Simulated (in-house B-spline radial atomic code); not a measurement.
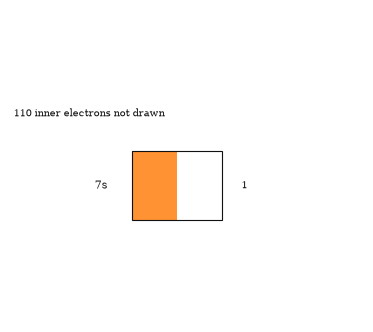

*The outer shells as the input fills them: a box for each of the 2l + 1 orbitals, shaded by the share of the shell that is filled, with the electron count at the right.*

# RPA and GW calculation, with input and output: Rg

System: Rg, configuration [Rn] 5f14 6d10 7s1.
Method: RPA, second-order and SOSEX correlation energies and G0W0 (contour deformation) on a scalar-relativistic (spin-free one-electron X2C) mean field, all electrons, B-spline basis (in-house B-spline radial atomic code).

Input file:
```
Z = 111
electrons = 111.0
configuration = [Rn] 5f14 6d10 7s1
hamiltonian = x2c
method = r2scan
lmax = 9
frozen_shells = 3
rms_radius = 6.0522139476378785
spin_polarised = True
box_radius = 40.0
intervals = 71
```

Hardware: 1 thread of Arm Neoverse V2, 24 GiB of memory available, shared host.

Launched within a batch (the task file carries these settings):
```bash
python <driver script> task.json out
```

The program writes its results to a structured record and prints no log; tables and figures of this report are taken from that record.

What the run reported:

- outcome: refused by the program

Diagnosis:

The program refused the input; the driver noted: an empty level lies below or at an occupied one.

Time and hardware: the run behind this lasted 0.6 s of wall time on one thread of Arm Neoverse V2. The machine was shared with other jobs.
